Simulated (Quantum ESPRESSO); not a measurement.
# AlN, rock salt type, strained in the (001) plane: a series in biaxial strain in the plane, part 2 of 5

What law, if any, do the results for AlN, rock salt type, strained in the (001) plane follow against biaxial strain in the plane?

Quantum ESPRESSO 7.5; plane-wave DFT, PBE, GBRV ultrasoft pseudopotentials.

So far. Step 2 (Relaxing cell and ions of the reference):  The last row is no step: it is a fresh SCF in the final cell with a new plane-wave basis, -0 meV from the row before.

The structure was built from a prototype and need not be the compound's stable phase.

## (3) Relaxing cell and ions, -4 %

What the set-up leaves free in this member is relaxed.

File m0.relax.in:

```
&control
  prefix = 'm0.relax'
  outdir = './out'
  pseudo_dir = './pseudo'
  nstep = 40
  forc_conv_thr = 0.001
  calculation = 'vc-relax'
/
&system
  ibrav = 0
  nat = 4
  ntyp = 2
  ecutwfc = 50
  ecutrho = 250
  occupations = 'fixed'
/
&electrons
  conv_thr = 1e-10
  mixing_beta = 0.6
  electron_maxstep = 120
/
&ions
/
&cell
  cell_dofree = 'z'
  press_conv_thr = 0.3
/
ATOMIC_SPECIES
  Al  26.9815  al_pbe_v1.uspp.F.UPF
  N   14.0070  n_pbe_v1.2.uspp.F.UPF
CELL_PARAMETERS angstrom
  2.76662474208000 0.00000000000000 0.00000000000000
  0.00000000000000 2.76662474208000 0.00000000000000
  0.00000000000000 0.00000000000000 4.07545141600000
ATOMIC_POSITIONS crystal
  Al  0.000000000000 0.000000000000 0.000000000000
  N   0.500000000000 0.500000000000 0.000000000000
  Al  0.500000000000 0.500000000000 0.500000000000
  N   0.000000000000 0.000000000000 0.500000000000
K_POINTS automatic
  8 8 6 0 0 0
```

The run is started by

```console
> OMP_NUM_THREADS=1 mpirun -n 4 pw.x -nk 4 -in m0.relax.in > m0.relax.out
```

What it wrote:

```text
[banner, memory and clock lines left out]
Program PWSCF v.7.5 starts
[citation notice left out]

[...]
Message from routine setup:
[...]
bravais-lattice index     =            0
     lattice parameter (alat)  =       5.2282  a.u.
     unit-cell volume          =     210.5101 (a.u.)^3
     number of atoms/cell      =            4
     number of atomic types    =            2
     number of electrons       =        16.00
     number of Kohn-Sham states=            8
     kinetic-energy cutoff     =      50.0000  Ry
     charge density cutoff     =     250.0000  Ry
     scf convergence threshold =      1.0E-10
     mixing beta               =       0.6000
     number of iterations used =            8  plain     mixing
     energy convergence thresh.=      1.0E-04
     force convergence thresh. =      1.0E-03
     press convergence thresh. =      3.0E-01
     Exchange-correlation= SLA  PW   PBE  PBE
                           (   1   4   3   4   0   0   0)
     nstep                     =           40

[...]
PseudoPot. # 1 for Al read from file:
     ./pseudo/al_pbe_v1.uspp.F.UPF
     Pseudo is Ultrasoft + core correction, Zval =  3.0
     Generated by new atomic code, or converted to UPF format
     Using radial grid of  893 points,  3 beta functions with:
                l(1) =   0
                l(2) =   1
                l(3) =   2
     Q(r) pseudized with  8 coefficients,  rinner =    0.900   0.900   0.900
                                                       0.900   0.900

     PseudoPot. # 2 for N  read from file:
     ./pseudo/n_pbe_v1.2.uspp.F.UPF
     Pseudo is Ultrasoft + core correction, Zval =  5.0
     Generated by new atomic code, or converted to UPF format
     Using radial grid of  729 points,  4 beta functions with:
                l(1) =   0
                l(2) =   0
                l(3) =   1
                l(4) =   1
     Q(r) pseudized with  8 coefficients,  rinner =    0.900   0.900   0.900

     atomic species   valence    mass     pseudopotential
     Al                3.00    26.98150     Al( 1.00)
     N                 5.00    14.00700     N ( 1.00)

     16 Sym. Ops., with inversion, found

[...]
number of k points=    60
[...]
Dense  grid:    14023 G-vectors     FFT dimensions: (  27,  27,  40)

     Smooth grid:    10071 G-vectors     FFT dimensions: (  24,  24,  36)

     Initial potential from superposition of free atoms

     starting charge      15.9951, renormalised to      16.0000
     Starting wfcs are   16 randomized atomic wfcs

     per-process dynamical memory:    16.9 Mb

     Self-consistent Calculation

     iteration #  1     ecut=    50.00 Ry     beta= 0.60
     Davidson diagonalization with overlap
     ethr =  1.00E-02,  avg # of iterations =  2.0

     total energy              =     -53.71487963 Ry
     estimated scf accuracy    <       0.89582131 Ry

     iteration #  2     ecut=    50.00 Ry     beta= 0.60
[...]
total energy              =     -54.01676372 Ry
     estimated scf accuracy    <       0.16590572 Ry

     iteration #  3     ecut=    50.00 Ry     beta= 0.60
[...]
total energy              =     -54.02853420 Ry
     estimated scf accuracy    <       0.00888451 Ry

     iteration #  4     ecut=    50.00 Ry     beta= 0.60
[...]
total energy              =     -54.03193138 Ry
     estimated scf accuracy    <       0.00660782 Ry

     iteration #  5     ecut=    50.00 Ry     beta= 0.60
[...]
total energy              =     -54.03243481 Ry
     estimated scf accuracy    <       0.00036741 Ry

     iteration #  6     ecut=    50.00 Ry     beta= 0.60
[...]
total energy              =     -54.03264431 Ry
     estimated scf accuracy    <       0.00028621 Ry

[...]
iteration # 10     ecut=    50.00 Ry     beta= 0.60
[...]
total energy              =     -54.03265885 Ry
     estimated scf accuracy    <          2.3E-09 Ry

     iteration # 11     ecut=    50.00 Ry     beta= 0.60
[...]
total energy              =     -54.03265885 Ry
     estimated scf accuracy    <          2.3E-09 Ry

     iteration # 12     ecut=    50.00 Ry     beta= 0.60
[...]
total energy              =     -54.03265885 Ry
     estimated scf accuracy    <          1.1E-09 Ry

     iteration # 13     ecut=    50.00 Ry     beta= 0.60
[...]
End of self-consistent calculation

          k = 0.0000 0.0000 0.0000 (  1277 PWs)   bands (ev):

    -6.1064  -1.7087   4.0716   9.2677   9.2677  11.9227  11.9227  12.1929

          k = 0.0000 0.0000 0.1131 (  1261 PWs)   bands (ev):

    -5.9167  -2.2490   4.7563   9.4035   9.4035  11.4937  11.6797  11.6797

[...]
highest occupied level (ev):    12.1929

!    total energy              =     -54.03265885 Ry
     estimated scf accuracy    <          3.1E-11 Ry

     The total energy is the sum of the following terms:
     one-electron contribution =       7.57415343 Ry
     hartree contribution      =       8.86978702 Ry
     xc contribution           =     -20.18111509 Ry
     ewald contribution        =     -50.29548422 Ry

     convergence has been achieved in  13 iterations

     Forces acting on atoms (cartesian axes, Ry/au):

     atom    1 type  1   force =     0.00000000    0.00000000    0.00000000
     atom    2 type  2   force =     0.00000000    0.00000000    0.00000000
     atom    3 type  1   force =     0.00000000    0.00000000    0.00000000
     atom    4 type  2   force =     0.00000000    0.00000000    0.00000000

     Total force =     0.000000     Total SCF correction =     0.000000

     Computing stress (Cartesian axis) and pressure

          total   stress  (Ry/bohr**3)                   (kbar)     P=      250.12
   0.00205856   0.00000000   0.00000000          302.82        0.00        0.00
   0.00000000   0.00205856   0.00000000            0.00      302.82        0.00
   0.00000000   0.00000000   0.00098364            0.00        0.00      144.70

     BFGS Geometry Optimization
     Energy error            =      5.0E-03 Ry
     Gradient error          =      0.0E+00 Ry/Bohr
     Cell gradient error     =      1.4E+02 kbar

     number of scf cycles    =   1
     number of bfgs steps    =   0

     enthalpy           new  =     -54.0326588509 Ry

     new trust radius        =       0.0713580504 bohr
     new conv_thr            =            1.0E-10 Ry

     new unit-cell volume =    215.68671 a.u.^3 (    31.96147 Ang^3 )
     density =      4.25907 g/cm^3

CELL_PARAMETERS (angstrom)
   2.766624742   0.000000000   0.000000000
   0.000000000   2.766624742   0.000000000
   0.000000000   0.000000000   4.175670928

ATOMIC_POSITIONS (crystal)
Al               0.0000000000        0.0000000000        0.0000000000
N                0.5000000000        0.5000000000        0.0000000000
Al               0.5000000000        0.5000000000        0.5000000000
N                0.0000000000        0.0000000000        0.5000000000

[...]
NEW-OLD atomic charge density approx. for the potential
     New effective cutoffs (rho, wfc):  249.87   49.97

     per-process dynamical memory:    20.9 Mb

[...]
!    total energy              =     -54.03582307 Ry
[...]
Total force =     0.000000     Total SCF correction =     0.000000
[...]
number of bfgs steps    =   1
[...]
new trust radius        =       0.0270374003 bohr
[...]
!    total energy              =     -54.03613978 Ry
[...]
Total force =     0.000000     Total SCF correction =     0.000000
[...]
number of bfgs steps    =   2
[...]
new trust radius        =       0.0061180659 bohr
[...]
!    total energy              =     -54.03615190 Ry
[...]
Total force =     0.000000     Total SCF correction =     0.000000
[...]
number of bfgs steps    =   3
[...]
new trust radius        =       0.0004430612 bohr
[...]
!    total energy              =     -54.03615196 Ry
[...]
Total force =     0.000000     Total SCF correction =     0.000000
[...]
Self-consistent Calculation

     iteration #  1     ecut=    50.00 Ry     beta= 0.60
     Davidson diagonalization with overlap
     ethr =  1.00E-06,  avg # of iterations =  6.4

     total energy              =     -53.74105306 Ry
     estimated scf accuracy    <       0.86443774 Ry

[...]
iteration # 15     ecut=    50.00 Ry     beta= 0.60
[...]
End of self-consistent calculation

          k = 0.0000 0.0000 0.0000 (  1293 PWs)   bands (ev):

    -6.3050  -2.3416   3.7097   8.9993   8.9993  11.3122  11.3122  11.7828

          k = 0.0000 0.0000 0.1092 (  1302 PWs)   bands (ev):

    -6.1312  -2.8113   4.3439   9.1204   9.1204  11.0406  11.1071  11.1071

[...]
highest occupied level (ev):    11.7828

!    total energy              =     -54.03624089 Ry
     estimated scf accuracy    <          4.8E-13 Ry

     The total energy is the sum of the following terms:
     one-electron contribution =       6.64905848 Ry
     hartree contribution      =       9.03558919 Ry
     xc contribution           =     -20.08460233 Ry
     ewald contribution        =     -49.63628623 Ry

     convergence has been achieved in  15 iterations

     Forces acting on atoms (cartesian axes, Ry/au):

     atom    1 type  1   force =     0.00000000    0.00000000    0.00000000
     atom    2 type  2   force =     0.00000000    0.00000000    0.00000000
     atom    3 type  1   force =     0.00000000    0.00000000    0.00000000
     atom    4 type  2   force =     0.00000000    0.00000000    0.00000000

     Total force =     0.000000     Total SCF correction =     0.000000

     Computing stress (Cartesian axis) and pressure

          total   stress  (Ry/bohr**3)                   (kbar)     P=      155.83
   0.00159022   0.00000000   0.00000000          233.93        0.00        0.00
   0.00000000   0.00159022   0.00000000            0.00      233.93        0.00
   0.00000000   0.00000000  -0.00000250            0.00        0.00       -0.37

[...]
```

The job ended after 26 s (4 MPI ranks of Arm Neoverse N1, shared host; peak memory 0.23 GiB).

Step by step:

```tsv
step	energy less that of the first step (eV)	largest force (eV/Å)	volume (Å³)
1	0.0000	0.0000	31.19
2	-0.0431	0.0000	31.96
3	-0.0474	0.0000	32.26
4	-0.0475	0.0000	32.32
5	-0.0475	0.0000	32.33
6	-0.0487	0.0000	32.33
```

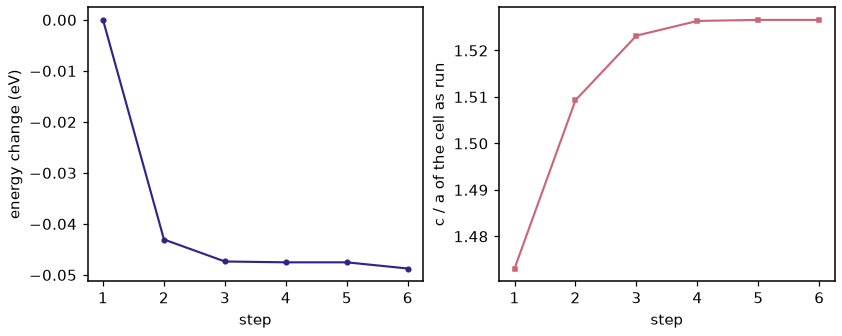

Energy and cell shape along the relaxation.

```tsv
conventional cell, symmetrised	before	after	change
a (Å)	2.767	2.767	-0.0 %
b (Å)	2.767	2.767	-0.0 %
c (Å)	4.075	4.223	+3.6 %
volume (Å³/atom)	7.80	8.08	+3.6 %
```

The relaxed structure:

```xyz
4
Lattice="2.7666 0.0000 0.0000 0.0000 2.7666 0.0000 0.0000 0.0000 4.2235" Properties=species:S:1:pos:R:3 pbc="T T T"
Al    0.0000    0.0000    0.0000
N     1.3833    1.3833    0.0000
Al    1.3833    1.3833    2.1117
N     0.0000    0.0000    2.1117
```

 The last row is no step: it is a fresh SCF in the final cell with a new plane-wave basis, -1 meV from the row before.

Numbers from this step:

| Quantity | Value |
| --- | --- |
| free energy | -735.2005 eV |
| valence top, on the run's zero | 11.78 eV |

## (4) Self-consistent run, -4 %

The self-consistent run of this member.

File m0.scf.in:

```
&control
  prefix = 'm0.scf'
  outdir = './out'
  pseudo_dir = './pseudo'
  calculation = 'scf'
  tprnfor = .true.
/
&system
  ibrav = 0
  nat = 4
  ntyp = 2
  ecutwfc = 40
  ecutrho = 200
  occupations = 'fixed'
  nbnd = 12
/
&electrons
  conv_thr = 1e-09
  mixing_beta = 0.6
  electron_maxstep = 120
/
ATOMIC_SPECIES
  Al  26.9815  al_pbe_v1.uspp.F.UPF
  N   14.0070  n_pbe_v1.2.uspp.F.UPF
CELL_PARAMETERS angstrom
  2.76662474200000 0.00000000000000 0.00000000000000
  0.00000000000000 2.76662474200000 0.00000000000000
  0.00000000000000 0.00000000000000 4.22347886900000
ATOMIC_POSITIONS crystal
  Al  0.000000000000 0.000000000000 0.000000000000
  N   0.500000000000 0.500000000000 0.000000000000
  Al  0.500000000000 0.500000000000 0.500000000000
  N   0.000000000000 0.000000000000 0.500000000000
K_POINTS automatic
  8 8 6 0 0 0
```

The run is started by

```console
> OMP_NUM_THREADS=1 mpirun -n 4 pw.x -nk 4 -in m0.scf.in > m0.scf.out
```

What it wrote:

```text
[banner, memory and clock lines left out]
Program PWSCF v.7.5 starts
[citation notice left out]

[...]
Message from routine setup:
[...]
bravais-lattice index     =            0
     lattice parameter (alat)  =       5.2282  a.u.
     unit-cell volume          =     218.1561 (a.u.)^3
     number of atoms/cell      =            4
     number of atomic types    =            2
     number of electrons       =        16.00
     number of Kohn-Sham states=           12
     kinetic-energy cutoff     =      40.0000  Ry
     charge density cutoff     =     200.0000  Ry
     scf convergence threshold =      1.0E-09
     mixing beta               =       0.6000
     number of iterations used =            8  plain     mixing
     Exchange-correlation= SLA  PW   PBE  PBE
                           (   1   4   3   4   0   0   0)

[...]
PseudoPot. # 1 for Al read from file:
     ./pseudo/al_pbe_v1.uspp.F.UPF
     Pseudo is Ultrasoft + core correction, Zval =  3.0
     Generated by new atomic code, or converted to UPF format
     Using radial grid of  893 points,  3 beta functions with:
                l(1) =   0
                l(2) =   1
                l(3) =   2
     Q(r) pseudized with  8 coefficients,  rinner =    0.900   0.900   0.900
                                                       0.900   0.900

     PseudoPot. # 2 for N  read from file:
     ./pseudo/n_pbe_v1.2.uspp.F.UPF
     Pseudo is Ultrasoft + core correction, Zval =  5.0
     Generated by new atomic code, or converted to UPF format
     Using radial grid of  729 points,  4 beta functions with:
                l(1) =   0
                l(2) =   0
                l(3) =   1
                l(4) =   1
     Q(r) pseudized with  8 coefficients,  rinner =    0.900   0.900   0.900

     atomic species   valence    mass     pseudopotential
     Al                3.00    26.98150     Al( 1.00)
     N                 5.00    14.00700     N ( 1.00)

     16 Sym. Ops., with inversion, found

[...]
number of k points=    60
[...]
Dense  grid:    10463 G-vectors     FFT dimensions: (  24,  24,  36)

     Smooth grid:     7469 G-vectors     FFT dimensions: (  24,  24,  36)

     Initial potential from superposition of free atoms

     starting charge      15.9951, renormalised to      16.0000
     Starting wfcs are   16 randomized atomic wfcs

     per-process dynamical memory:    13.7 Mb

     Self-consistent Calculation

     iteration #  1     ecut=    40.00 Ry     beta= 0.60
     Davidson diagonalization with overlap
     ethr =  1.00E-02,  avg # of iterations =  3.4

     total energy              =     -53.72583409 Ry
     estimated scf accuracy    <       0.88399380 Ry

     iteration #  2     ecut=    40.00 Ry     beta= 0.60
[...]
total energy              =     -54.00578456 Ry
     estimated scf accuracy    <       0.20599639 Ry

     iteration #  3     ecut=    40.00 Ry     beta= 0.60
[...]
total energy              =     -54.03442093 Ry
     estimated scf accuracy    <       0.00474555 Ry

     iteration #  4     ecut=    40.00 Ry     beta= 0.60
[...]
total energy              =     -54.03554223 Ry
     estimated scf accuracy    <       0.00218271 Ry

     iteration #  5     ecut=    40.00 Ry     beta= 0.60
[...]
total energy              =     -54.03589840 Ry
     estimated scf accuracy    <       0.00000957 Ry

     iteration #  6     ecut=    40.00 Ry     beta= 0.60
[...]
total energy              =     -54.03590692 Ry
     estimated scf accuracy    <       0.00000268 Ry

     iteration #  7     ecut=    40.00 Ry     beta= 0.60
[...]
total energy              =     -54.03590685 Ry
     estimated scf accuracy    <       0.00000064 Ry

     iteration #  8     ecut=    40.00 Ry     beta= 0.60
[...]
total energy              =     -54.03590693 Ry
     estimated scf accuracy    <       0.00000003 Ry

     iteration #  9     ecut=    40.00 Ry     beta= 0.60
[...]
End of self-consistent calculation

          k = 0.0000 0.0000 0.0000 (   921 PWs)   bands (ev):

    -6.3051  -2.3418   3.7099   8.9995   8.9995  11.3126  11.3126  11.7832
    16.8784  17.3210  17.3679  23.1114

          k = 0.0000 0.0000 0.1092 (   948 PWs)   bands (ev):

    -6.1313  -2.8114   4.3441   9.1206   9.1206  11.0410  11.1073  11.1073
    17.2179  17.5386  18.0681  22.2264

[...]
highest occupied, lowest unoccupied level (ev):    11.7832   16.0761

!    total energy              =     -54.03590694 Ry
     estimated scf accuracy    <          9.5E-10 Ry

     The total energy is the sum of the following terms:
     one-electron contribution =       6.64961839 Ry
     hartree contribution      =       9.03527682 Ry
     xc contribution           =     -20.08451591 Ry
     ewald contribution        =     -49.63628625 Ry

     convergence has been achieved in   9 iterations

     Forces acting on atoms (cartesian axes, Ry/au):

     atom    1 type  1   force =     0.00000000    0.00000000    0.00000000
     atom    2 type  2   force =     0.00000000    0.00000000    0.00000000
     atom    3 type  1   force =     0.00000000    0.00000000    0.00000000
     atom    4 type  2   force =     0.00000000    0.00000000    0.00000000

     Total force =     0.000000     Total SCF correction =     0.000000

[...]
```

The job ended after 5.8 s (4 MPI ranks; peak memory 0.2 GiB).

Numbers from this step:

```
free energy                          : -735.1960 eV
conduction bottom, on the run's zero : 16.08 eV
gap by band count                    : 4.293 eV
```

(Continued in part 3 of 5.)

[Logs are printed without paths, hosts, clocks, repeated set-up lines and the standing remarks that a program may print on its own settings, such as how far it seeks lower states.]

[Hosts, paths, dates, database ids (printed as entryN), source tags and the programs' standing remarks are cut or masked in the printed files.]

[Maps of the electrostatic potential energy from the unnamed code leave out the sawtooth potential of an applied field or a dipole correction, so their vacuum need not be flat; planar profiles and work functions include it.]
